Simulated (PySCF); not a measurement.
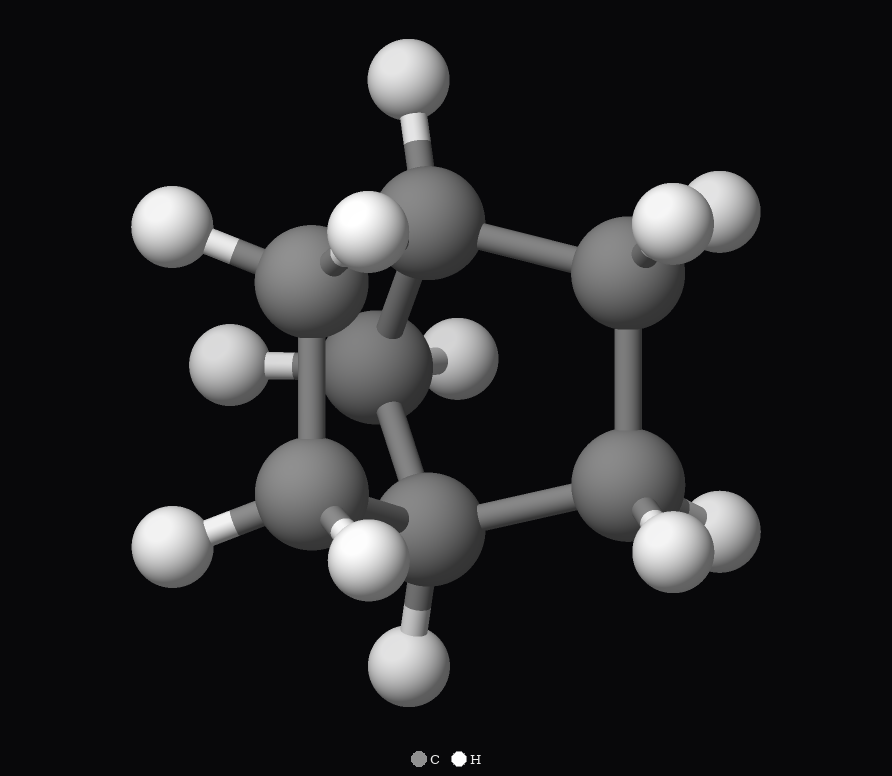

The geometry was computed by an optimisation with PBE0-D3(BJ)/def2-SVP. No frequency run is at hand to confirm it as a minimum. Method: CAM-B3LYP/def2-SVPD, gas phase (PySCF 2.14.0). Excitations: vertical, linear response.

Predict the main results.

The species is C₇H₁₂ (`C1C[C@H]2CC[C@@H]1C2`).
- dipole moment: 0.09 D
- HOMO energy (Kohn–Sham orbital): −9.53 eV
- LUMO energy (Kohn–Sham orbital): 1.34 eV
- HOMO–LUMO gap: 10.87 eV
- mean static polarisability: 75.9 bohr³
- lowest vertical singlet excitation: 8.01 eV
- its oscillator strength: 0.000
- brightest of the 10 lowest singlets: 9.23 eV
- its oscillator strength: 0.08

Cost: the TDDFT CAM-B3LYP/def2-SVPD run behind this (19 atoms in its input) took 2.9 min of wall time on one thread (processor not recorded).
